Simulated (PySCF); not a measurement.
**Geometry relaxation, with input and output: SiNH5**

System: SiNH5, SMILES N[SiH3].
Method: PBE0-D3(BJ)/def2-SVP geometry optimisation, gas phase (PySCF 2.14.0).

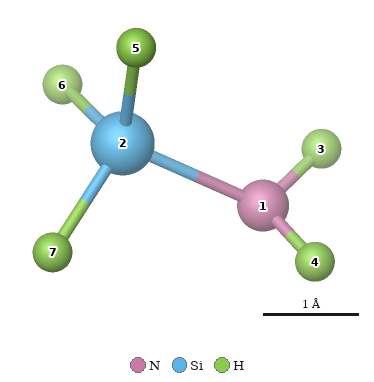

*The starting structure (ball-and-stick view, seen at a tilt; atoms are numbered from 1 in the order of the input).*

Bond lengths as drawn: H–N 1.01 Å, H–Si 1.46 to 1.47 Å and N–Si 1.72 Å.

## Results in brief

```tsv
quantity	value
outcome	converged
total energy	−346.936335 hartree
dipole moment	1.44 D
point group	Cs
hardware	1 CPU thread, shared host
wall time	2.5 s
peak memory	0.28 GiB
```

## The input
```
{"job": {"xc": "PBE0", "basis": "def2-SVP", "d3": "d3bj", "grid": 1, "kind": "geom"}, "charge": 0, "multiplicity": 1}
N      1.028525    -0.076191    -0.193708
Si    -0.677048     0.089742    -0.013602
H      1.630573     0.568516     0.292620
H      1.430213    -0.999636    -0.161413
H     -1.203035    -0.232262     1.322985
H     -0.952163     1.493005    -0.311444
H     -1.250397    -0.833365    -0.989593
```

The first line tells a small driver script what to run in PySCF; the rest is the geometry in Å.

Launched with:
```bash
OMP_NUM_THREADS=1 python <driver script> task.json out
```

## What the program printed
```
step   0  E = -346.93424312  max force = 0.013517
step   1  E = -346.93628872  max force = 0.003163
step   2  E = -346.93633459  max force = 0.000296
step   3  E = -346.93633528  max force = 0.000051
optimisation converged
```

## Trajectory as extended XYZ (Å, eV, eV/Å), 4 frames, from step=0 to step=3
```
7
Properties=species:S:1:pos:R:3:forces:R:3 step=0 energy=-9440.56161
N     1.0285   -0.0762   -0.1937    0.1614  -0.0045  -0.1042
Si   -0.6771    0.0897   -0.0136    0.6951  -0.0861  -0.0036
H     1.6306    0.5685    0.2926    0.2080   0.2429   0.1436
H     1.4302   -0.9996   -0.1614    0.1316  -0.3095  -0.0205
H    -1.2030   -0.2323    1.3230   -0.3587  -0.0941   0.4794
H    -0.9522    1.4930   -0.3114   -0.3602   0.5844  -0.1138
H    -1.2504   -0.8334   -0.9896   -0.4773  -0.3331  -0.3809
7
Properties=species:S:1:pos:R:3:forces:R:3 step=1 energy=-9440.61728
N     1.0711   -0.0858   -0.1790    0.0166  -0.0022   0.0075
Si   -0.6451    0.0891   -0.0239   -0.1626   0.0064   0.0457
H     1.6745    0.5691    0.3079   -0.0141  -0.0183  -0.0190
H     1.4719   -1.0177   -0.1510   -0.0077   0.0265  -0.0053
H    -1.2387   -0.2276    1.3241    0.0450   0.0030  -0.0279
H    -1.0120    1.5077   -0.3255    0.0607  -0.0230  -0.0053
H    -1.3109   -0.8233   -1.0048    0.0622   0.0076   0.0043
7
Properties=species:S:1:pos:R:3:forces:R:3 step=2 energy=-9440.61852
N     1.0645   -0.0852   -0.1813    0.0026  -0.0041   0.0098
Si   -0.6516    0.0886   -0.0182   -0.0152   0.0033  -0.0056
H     1.6709    0.5701    0.3000   -0.0002  -0.0001  -0.0043
H     1.4675   -1.0157   -0.1578    0.0000   0.0024  -0.0031
H    -1.2357   -0.2283    1.3310    0.0046   0.0015  -0.0045
H    -1.0021    1.5089   -0.3236    0.0038  -0.0048   0.0028
H    -1.3040   -0.8271   -1.0027    0.0044   0.0019   0.0050
7
Properties=species:S:1:pos:R:3:forces:R:3 step=3 energy=-9440.61854
N     1.0637   -0.0865   -0.1804   -0.0017  -0.0004   0.0026
Si   -0.6523    0.0891   -0.0180    0.0022  -0.0014   0.0015
H     1.6716    0.5696    0.2978    0.0011   0.0011  -0.0014
H     1.4670   -1.0167   -0.1589    0.0004  -0.0008  -0.0016
H    -1.2356   -0.2266    1.3314   -0.0010   0.0007  -0.0003
H    -1.0007    1.5095   -0.3233    0.0000   0.0002  -0.0008
H    -1.3045   -0.8273   -1.0013   -0.0010   0.0005   0.0000
```

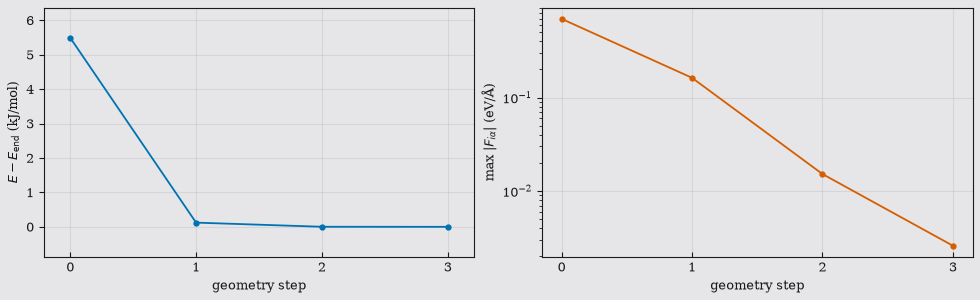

*Progress of the relaxation, step by step (steps are counted from 0).*

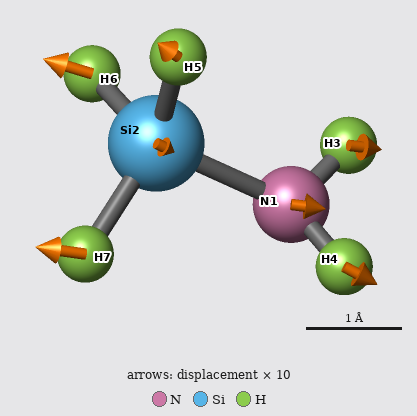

*The starting structure with the displacements as orange arrows, magnified 10 times (ball-and-stick view, seen at a tilt). The two geometries are laid on each other by the best rigid fit.*

Over 3 geometry steps the energy falls by 5.49 kJ/mol. Largest force component: 0.7 eV/Å at the start, 0.0026 eV/Å at the end. H7 moves most after the best rigid fit: 0.056 Å. By element the largest moves are H 0.056 Å, N 0.037 Å, Si 0.025 Å. Among the contacts that change: Si2–H6 1.461 → 1.494 Å, Si2–H5 1.472 → 1.504 Å, N1–Si2 1.723 → 1.733 Å, N1–H3 1.007 → 1.014 Å. Among the angles that change: H6–Si2–H7 113.4° → 110.3°, N1–Si2–H6 104.9° → 107.9°, H5–Si2–H6 109.1° → 107.0°. (Atoms are counted from 1 in the order of the input.)

Hardware: one thread of Arm Neoverse V2. The machine was shared with other jobs.
